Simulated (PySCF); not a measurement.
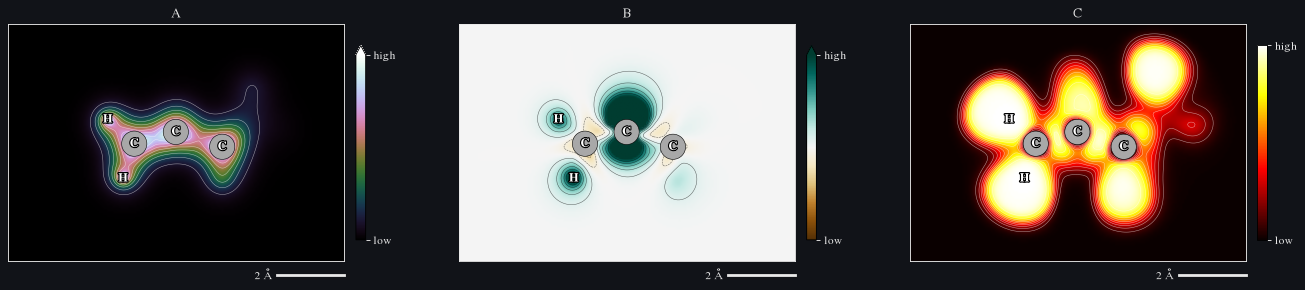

C4H8B (doublet): 3 fields on the plane of atoms H12, C5 and H13, with unlabelled colour scales. Grey discs cover the atomic cores.

Geometry: GFN2-xTB.

All numbers below come from UKS B3LYP, pcH-1 on B C H, non-relativistic, mean-field spin-orbit, GIAO (PySCF 2.14.0, density-fitted response routines).

Q: Match the panels to the quantities (electron density, electron localisation function and spin density).

A: Panel A: electron density. Panel B: spin density (confined to the atoms that carry the unpaired spin). Panel C: electron localisation function. From the grid: C–C (1.29 Å): ρ is about 2.4 e/Å³ halfway; the ELF peaks at about 0.90 between the atoms: a short, multiple covalent bond. C–H (1.08 Å): ρ at the midpoint is about 2 e/Å³; the ELF climbs to about 1 towards the hydrogen, as it does in any bond to H: an ordinary covalent bond to hydrogen.

Run time: the PySCF run behind this (13 atoms in its input) took 23 s (wall time) on one thread of Arm Neoverse V2, with a peak memory of 0.72 GiB. The host was shared with other jobs.
